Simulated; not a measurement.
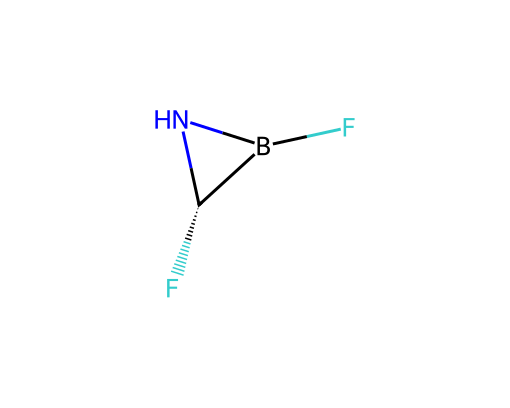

Simulated data, not a measurement (program: the program).

Skeletal drawing of a molecule.

Q: Transcribe the drawing into SMILES.

A: FB1N[C@H]1F

Q: What is the molecular formula?

A: CH2BF2N.

Q: An optimisation with PBE-D4/def2-SVP gave a structure of which point group?

A: C1.

The run behind this (7 atoms in its input) needed 19 s of wall time on 2 threads of Arm Neoverse V1. The host was shared with other jobs. The program was a development build.
